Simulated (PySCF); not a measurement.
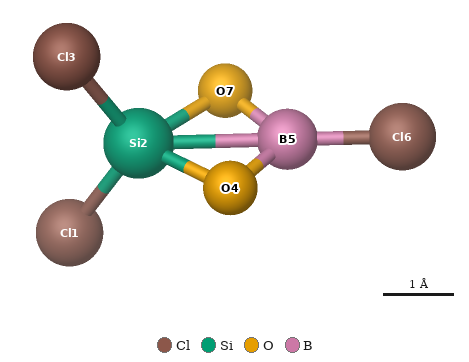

*The input geometry (ball-and-stick view, seen at a tilt; atoms are numbered from 1 in the order of the input).*

**Geometry relaxation of BSiCl$_{3}$O$_{2}$**

- system: BSiCl$_{3}$O$_{2}$
- method: PBE0-D3(BJ)/def2-SVP geometry optimisation, gas phase (PySCF 2.14.0)

What the program printed:
```
step   0  E = -1844.27229493  max force = 0.061981
step   1  E = -1844.28280292  max force = 0.024291
step   2  E = -1844.28357288  max force = 0.009861
step   3  E = -1844.28370780  max force = 0.000973
step   4  E = -1844.28371269  max force = 0.000658
step   5  E = -1844.28371484  max force = 0.000326
optimisation converged
```

Trajectory as extended XYZ (Å, eV, eV/Å), 6 frames, from step=0 to step=5:
```
7
Properties=species:S:1:pos:R:3:forces:R:3 step=0 energy=-50185.20534
Cl   -1.9546    1.4597   -0.7088   -1.7774   0.8952  -0.6272
Si   -0.2174    0.8887   -0.0663    1.2938  -2.3888   0.2455
Cl    1.0622    2.2886    0.4300    0.7342   1.2766   0.2862
O    -0.2666   -0.3621    1.0484   -0.6493  -0.3349   1.3695
B     0.2765   -1.1860    0.0744   -0.4500   3.1872  -0.1828
Cl    0.6567   -2.7890    0.2010    0.5321  -2.4407   0.1520
O     0.4738   -0.3338   -1.0015    0.3166  -0.1945  -1.2431
7
Properties=species:S:1:pos:R:3:forces:R:3 step=1 energy=-50185.49128
Cl   -1.8325    1.4779   -0.7081    0.0386  -0.1319  -0.0062
Si   -0.0617    0.7446   -0.0645   -0.1740   0.8175   0.0888
Cl    1.1439    2.3067    0.4036   -0.0352  -0.2223  -0.0250
O    -0.1599   -0.4749    1.0994    0.0473   0.1058  -0.0860
B     0.4292   -1.2471    0.1137    0.2180  -1.2491   0.0431
Cl    0.8341   -2.9577    0.2493   -0.1380   0.6847  -0.0417
O     0.6262   -0.4607   -1.0125    0.0432  -0.0048   0.0270
7
Properties=species:S:1:pos:R:3:forces:R:3 step=2 energy=-50185.51223
Cl   -1.8445    1.4585   -0.7176    0.0544  -0.0386   0.0094
Si   -0.0665    0.7580   -0.0632   -0.0321   0.2642   0.0433
Cl    1.1606    2.2951    0.4093   -0.0609  -0.0933  -0.0261
O    -0.1595   -0.4680    1.0950   -0.0442   0.0407   0.1061
B     0.4275   -1.2530    0.1159    0.1120  -0.5071  -0.0467
Cl    0.8356   -2.9457    0.2463   -0.0743   0.3238   0.0042
O     0.6260   -0.4562   -1.0047    0.0452   0.0104  -0.0902
7
Properties=species:S:1:pos:R:3:forces:R:3 step=3 energy=-50185.51590
Cl   -1.8450    1.4519   -0.7221    0.0147   0.0009  -0.0011
Si   -0.0678    0.7615   -0.0624    0.0194  -0.0201   0.0301
Cl    1.1621    2.2898    0.4112   -0.0193  -0.0024  -0.0062
O    -0.1610   -0.4678    1.0950   -0.0248   0.0346   0.0122
B     0.4275   -1.2565    0.1144    0.0226  -0.0442  -0.0500
Cl    0.8348   -2.9356    0.2498   -0.0047   0.0178   0.0150
O     0.6287   -0.4546   -1.0050   -0.0079   0.0135  -0.0001
7
Properties=species:S:1:pos:R:3:forces:R:3 step=4 energy=-50185.51604
Cl   -1.8430    1.4526   -0.7240    0.0015   0.0005  -0.0056
Si   -0.0676    0.7608   -0.0622    0.0126  -0.0197   0.0233
Cl    1.1596    2.2906    0.4115   -0.0052   0.0040  -0.0002
O    -0.1625   -0.4683    1.0944   -0.0119   0.0205  -0.0033
B     0.4278   -1.2573    0.1139    0.0069  -0.0037  -0.0339
Cl    0.8352   -2.9351    0.2524    0.0016  -0.0036   0.0104
O     0.6298   -0.4546   -1.0051   -0.0055   0.0019   0.0093
7
Properties=species:S:1:pos:R:3:forces:R:3 step=5 energy=-50185.51609
Cl   -1.8406    1.4526   -0.7287   -0.0065  -0.0006  -0.0078
Si   -0.0674    0.7601   -0.0621    0.0015  -0.0021   0.0100
Cl    1.1563    2.2919    0.4127    0.0042   0.0044   0.0043
O    -0.1654   -0.4687    1.0932   -0.0004   0.0008  -0.0073
B     0.4281   -1.2579    0.1134   -0.0057   0.0168  -0.0088
Cl    0.8364   -2.9347    0.2568    0.0042  -0.0099   0.0029
O     0.6319   -0.4546   -1.0044    0.0028  -0.0094   0.0067
```

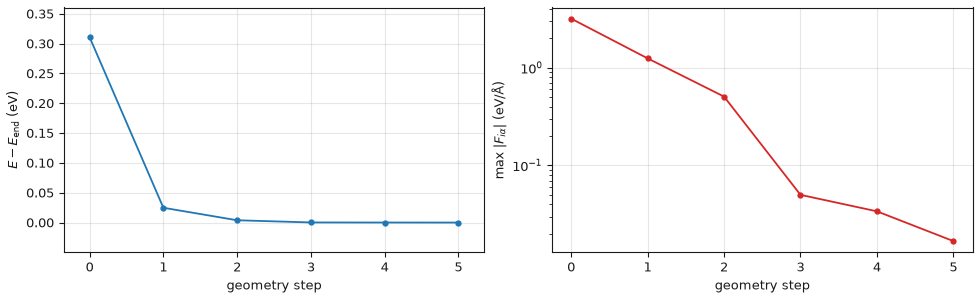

*Progress of the relaxation, step by step (steps are counted from 0).*

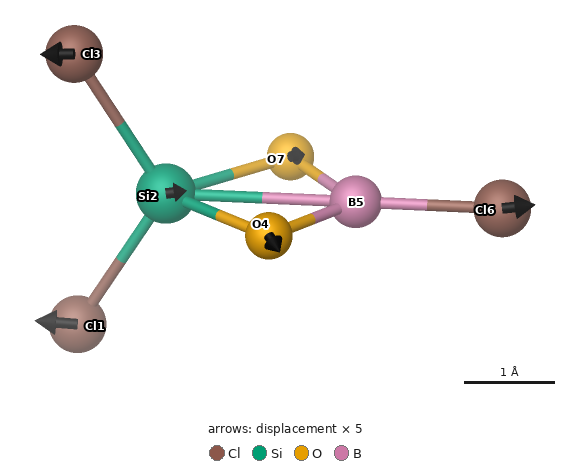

*The starting structure with the displacements as black arrows, magnified 5 times (ball-and-stick view, seen at a tilt). The two geometries are laid on each other by the best rigid fit.*

Cl1 moves most after the best rigid fit: 0.098 Å. By element the largest moves are Cl 0.098 Å, O 0.052 Å, Si 0.048 Å, B 0.015 Å. Among the contacts that change: B5–Cl6 1.652 → 1.732 Å, Cl1–Si2 1.938 → 2.017 Å, Si2–Cl3 1.960 → 2.017 Å, Si2–B5 2.137 → 2.085 Å. Among the angles that change: Cl1–Si2–Cl3 117.3° → 110.5°, O4–B5–O7 103.6° → 107.5°, Cl1–Si2–B5 121.0° → 124.7°. The energy falls by 0.311 eV in 5 geometry steps. The largest force component goes from 3.2 to 0.017 eV/Å. (Atoms are counted from 1 in the order of the input.)

This output came from the following input.

The input:
```
{"job": {"xc": "PBE0", "basis": "def2-SVP", "d3": "d3bj", "grid": 2, "kind": "geom", "shake": 0.01}, "charge": 0, "multiplicity": 1}
Cl    -1.954575     1.459663    -0.708774
Si    -0.217355     0.888658    -0.066323
Cl     1.062176     2.288633     0.429974
O     -0.266608    -0.362141     1.048373
B      0.276509    -1.186041     0.074443
Cl     0.656714    -2.788998     0.200988
O      0.473759    -0.333778    -1.001528
```

The first line tells a small driver script what to run in PySCF; the rest is the geometry in Å.

Launched with:
```bash
OMP_NUM_THREADS=1 python <driver script> task.json out
```

Results in brief:

| quantity | value |
| --- | --- |
| outcome | converged |
| total energy | −1844.283715 hartree |
| dipole moment | 1.33 D |
| point group | C2v |
| hardware | 1 CPU thread, shared host |
| wall time | 50 s |
| peak memory | 0.58 GiB |

Hardware: one thread of Intel Xeon Platinum 8488C. The machine was shared with other jobs.
